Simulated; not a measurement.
A series of calculations on C4H11Al

### Relaxation

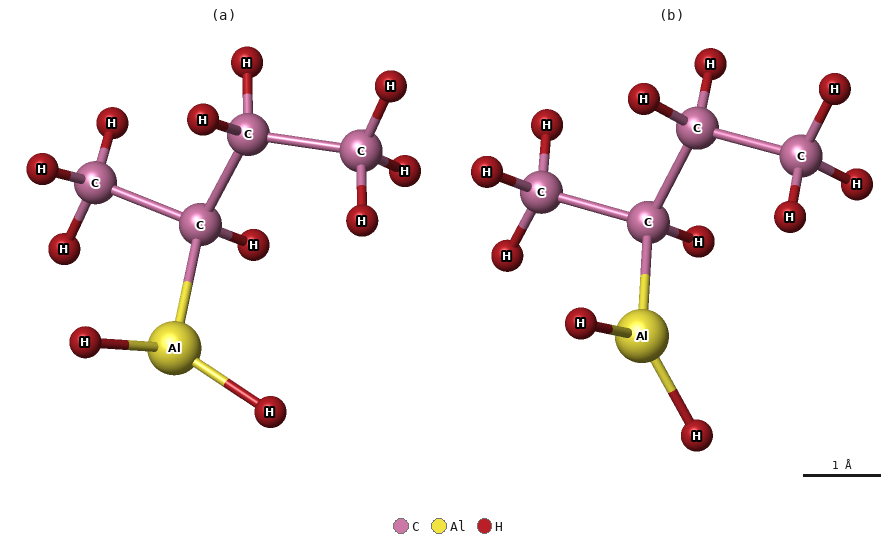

The structure of C4H11Al before (left) and after (right) a relaxation, at one scale.

Style: ball-and-stick. Shown at a tilt.

The run was meant to prepare an end point of a later path (torsion) calculation, from a guessed geometry; whether the relaxed structure still is that end point isn't judged here.

Computed with RKS PBE-D4/STO-3G.

Input file:
```yaml
crystal:
  periodic: [false, false, false]
  atoms:
    - { symbol: C, position_ang: [-0.1428, -1.5234, 1.3854] }
    - { symbol: C, position_ang: [0.6572, -0.5624, 0.4961] }
    - { symbol: C, position_ang: [-0.1792, 0.0815, -0.6638] }
    - { symbol: C, position_ang: [0.8671, 0.7307, -1.6785] }
    - { symbol: Al, position_ang: [-1.4481, 1.469, -0.0059] }
    - { symbol: H, position_ang: [-0.6633, -2.2572, 0.756] }
    - { symbol: H, position_ang: [0.4799, -1.9591, 2.1422] }
    - { symbol: H, position_ang: [-0.9428, -0.8859, 1.8922] }
    - { symbol: H, position_ang: [1.4892, -1.1558, 0.1132] }
    - { symbol: H, position_ang: [1.1241, 0.2327, 1.1518] }
    - { symbol: H, position_ang: [-0.7483, -0.705, -1.1478] }
    - { symbol: H, position_ang: [0.2285, 1.167, -2.4954] }
    - { symbol: H, position_ang: [1.3557, 1.5451, -1.2177] }
    - { symbol: H, position_ang: [1.4487, -0.0352, -2.0836] }
    - { symbol: H, position_ang: [-0.8394, 2.8376, 0.5433] }
    - { symbol: H, position_ang: [-2.7095, 0.9979, 0.8569] }
basis:
  gaussian: { orbitals: STO-3G }
hamiltonian:
  xc: pbe
  dispersion: d4
relax:
  f_tol: 0.015
  max_steps: 40
```

Command:
```bash
dft run input.yaml --threads 1 --pin off --max-ram 2048MiB --backend cpu --events-out ev --progress --plain --runs-dir out
```

> Describe what moved and what it gained.

Over 15 accepted moves (17 points after the start) the energy falls by 93.5 kJ/mol. Largest force component: 5.3 eV/Å at the start, 0.01 eV/Å at the end. The line search rejected the trial steps at points 4, 8 of the run, counted from 0. The forces were under the threshold at step 15 (counted from 0), but the run went on from there. The largest move after the best rigid fit is that of H16, 0.83 Å. Largest moves by element: H 0.83 Å, Al 0.32 Å, C 0.23 Å. Some distances before and after: Al5–H15 1.595 → 1.514 Å, C4–H14 1.044 → 1.109 Å, C3–Al5 1.992 → 1.939 Å, C4–H13 1.056 → 1.108 Å. Among the angles between lasting bonds that change: H13–C4–H14 118.5° → 107.3°, H15–Al5–H16 111.6° → 120.5°, C3–C4–H12 104.3° → 111.4°.

Limits of the set-up: STO-3G is a minimal basis, so the numbers are rough.

### Relaxation

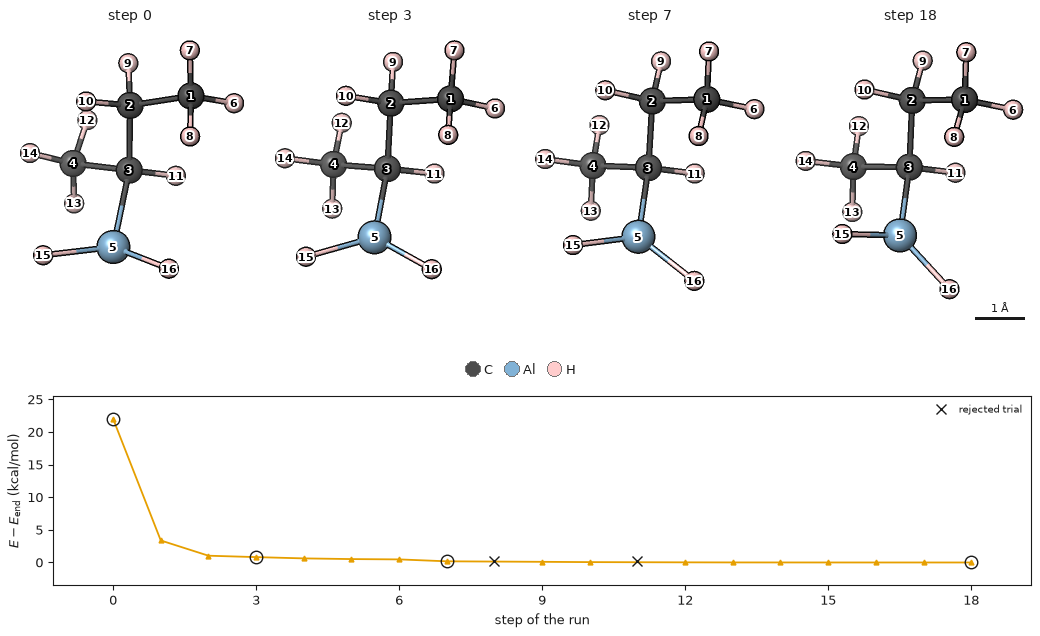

Frames of a relaxation of C4H11Al, marked on the history of the run. Style: ball-and-stick. Shown from a free direction.

The run was meant to prepare an end point of a later path (torsion) calculation, from a guessed geometry; whether the relaxed structure still is that end point isn't judged here.

Method: RKS PBE-D4/STO-3G. (no spin polarisation; force threshold 0.015 eV/Å; at most 40 steps)

### What happens along the run?

Over 16 accepted moves (18 points after the start) the energy falls by 22.0 kcal/mol. The largest force component goes from 5 to 0.006 eV/Å. The line search rejected the trial steps at points 8, 11 of the run, counted from 0. The forces were under the threshold at step 12 (counted from 0), but the run went on from there. The atom that moves furthest after the best rigid fit is H16 (0.89 Å). Largest moves by element: H 0.89 Å, Al 0.31 Å, C 0.23 Å. Some distances before and after: Al5–H15 1.595 → 1.513 Å, C4–H14 1.044 → 1.108 Å, C3–Al5 1.992 → 1.939 Å, C4–H13 1.056 → 1.108 Å. Among the angles between lasting bonds that change: H13–C4–H14 118.5° → 107.8°, H15–Al5–H16 111.6° → 120.6°, C3–C4–H12 104.3° → 111.5°. From step 0 to 3: Al5 moves most (0.25 Å), energy −21.2 kcal/mol. From step 3 to 7: H16 moves most (0.42 Å), energy −0.65 kcal/mol. From step 7 to 18: H15 moves most (0.40 Å), energy −0.18 kcal/mol.

Limits of the set-up: STO-3G is a minimal basis, so the numbers are rough.

### Path

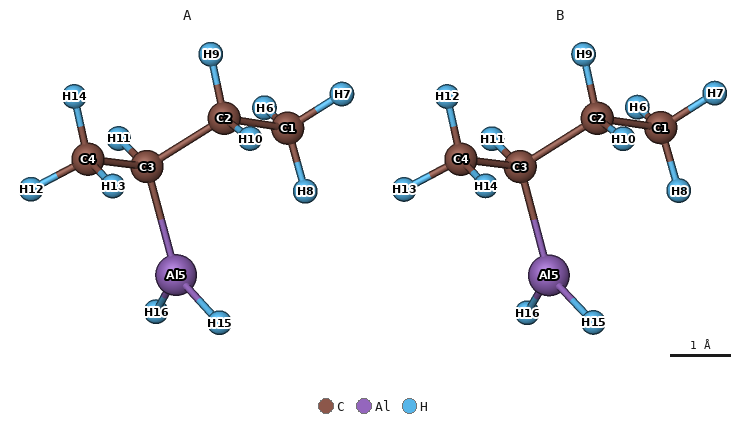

The two relaxed end points of a path for C$_{4}$H$_{11}$Al. A ball-and-stick model, seen at a tilt.

All numbers below come from RKS PBE-D4/STO-3G.

Run with 9 movable images; climbing image; force threshold 0.05 eV/Å; iteration limit 60.

Start:
```xyz
16

C    -0.1513   -1.3305    1.5115
C     0.7211   -0.6522    0.4118
C    -0.1535    0.0647   -0.6736
C     0.7687    0.8078   -1.6916
Al   -1.4085    1.2425    0.2189
H    -0.8268   -2.0866    1.0686
H     0.4762   -1.8301    2.2733
H    -0.7792   -0.5804    2.0387
H     1.3748   -1.4223   -0.0520
H     1.3940    0.0862    0.8972
H    -0.6940   -0.7276   -1.2328
H     0.1810    1.2645   -2.5121
H     1.3442    1.6156   -1.1981
H     1.5017    0.1174   -2.1555
H    -0.8703    2.3548    1.0933
H    -2.9011    1.0537    0.0466
```

End:
```xyz
16

C    -0.1681   -1.3803    1.4706
C     0.6977   -0.7049    0.3638
C    -0.1765    0.0974   -0.6599
C     0.7460    0.8217   -1.6914
Al   -1.3244    1.3198    0.3133
H    -0.9007   -2.0802    1.0257
H     0.4601   -1.9445    2.1852
H    -0.7325   -0.6202    2.0519
H     1.2920   -1.4890   -0.1535
H     1.4264   -0.0218    0.8498
H    -0.7839   -0.6430   -1.2215
H     1.4172    0.1069   -2.2090
H     0.1537    1.3407   -2.4707
H     1.3882    1.5766   -1.1967
H    -0.6888    2.3526    1.2182
H    -2.8293    1.2455    0.1685
```

Predict the minimum-energy path and its barrier.

The barrier is about 13.3 kJ/mol in both directions, with image 5 at the top; the ends have the same energy. The motion is a rotation about the C3–C4 bond by about 120°. No bond forms or breaks between the ends. The band converged in 15 iterations, with a climbing image at the top. At the top, the vibrational analysis gives one imaginary mode (233i cm⁻¹), as a transition state must have.

Energies of the converged images:

| image | path (Å) | E (kJ/mol) |
| --- | --- | --- |
| 0 | 0.00 | 0.0 |
| 1 | 0.36 | 1.1 |
| 2 | 0.73 | 4.3 |
| 3 | 1.09 | 8.5 |
| 4 | 1.46 | 12.0 |
| 5 | 1.82 | 13.3 |
| 6 | 2.20 | 11.9 |
| 7 | 2.58 | 8.3 |
| 8 | 2.95 | 4.0 |
| 9 | 3.33 | 0.9 |
| 10 | 3.71 | 0.0 |

The geometry at the top of the path:

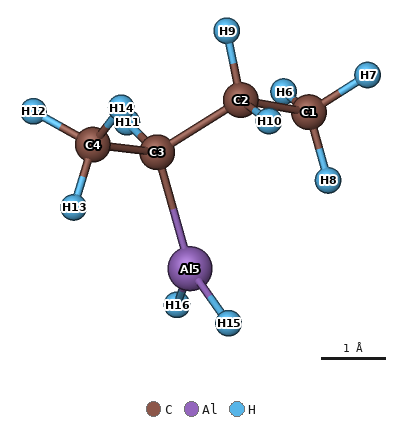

Limits of the set-up: STO-3G is a minimal basis, so the numbers are rough.

The run took roughly 7 core-minutes on a shared host.
